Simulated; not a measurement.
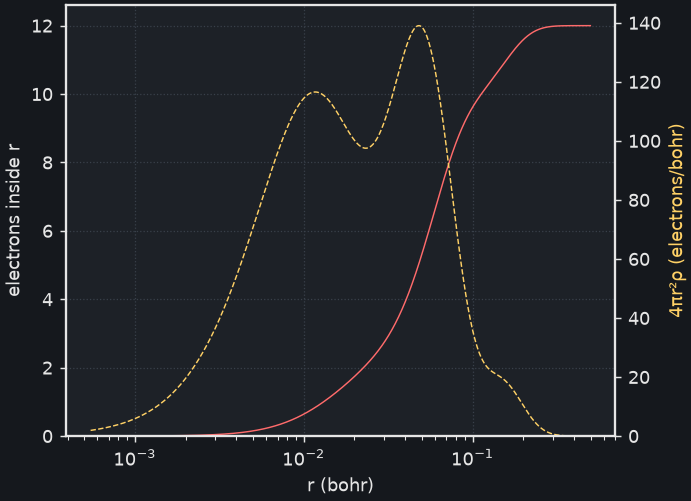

System: U⁸⁰⁺ (Z = 92, 12 electrons), configuration [Ne] 3s2. All numbers are computed, not measured: non-relativistic Kohn-Sham, PBE, spin-polarised, spherical densities, point nucleus (the in-house radial solver).

The plot shows the number of electrons inside radius r (solid) and the radial density 4πr²ρ (dashed).

Q: What does the plot show?

Answer: The count levels off at 12 electrons. Half of them lie within 0.0551 bohr, 90 % within 0.149 bohr and 99 % within 0.244 bohr. The radial density has a minimum at 0.0233 bohr, where the count stands at 2.1; this parts the shells that the density resolves.

Timing: the run behind this took 0.08 s of wall time on one thread (processor not recorded).
